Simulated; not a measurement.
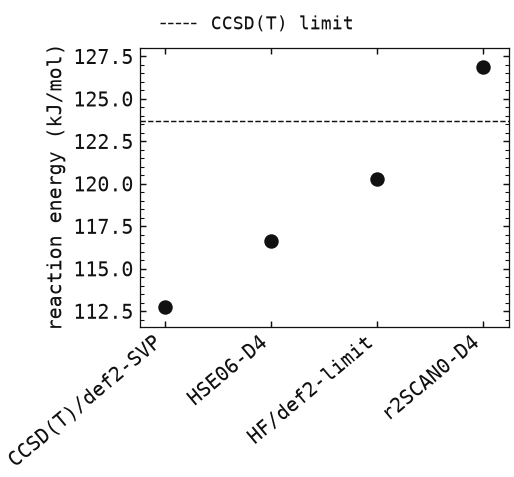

Electronic reaction energy of Si₂H₄O₃F₂ (O[SiH](O)O[SiH](F)F) + H₂ ([H][H]) → SiH₂F₂ (F[SiH2]F) + SiH₄O₃ (O[SiH](O)O) (SMILES in brackets) at several levels (functionals in def2-TZVPP unless a basis is named), isolated molecules at PBE0-D4 triple-zeta geometries, minima by their frequencies, no zero-point or thermal terms. The line is frozen-core CCSD(T) at the basis limit (MP2 extrapolated from triple and quadruple zeta, plus CCSD(T) less MP2 in a smaller set). The distance of CCSD(T)/def2-SVP to the limit includes basis error.

Q: What range do the values span, the line included?

A: From 112.7 kJ/mol (CCSD(T)/def2-SVP) to 126.9 kJ/mol (r2SCAN0-D4).

Q: Give the values.

A:
| level | kJ/mol | less CCSD(T) limit |
| --- | --- | --- |
| CCSD(T)/def2-SVP | 112.7 | −11.0 |
| HSE06-D4 | 116.7 | −7.1 |
| HF/def2-limit | 120.3 | −3.4 |
| r2SCAN0-D4 | 126.9 | 3.1 |
| CCSD(T) limit | 123.7 | 0.0 |

Note: one conformer of each flexible molecule.
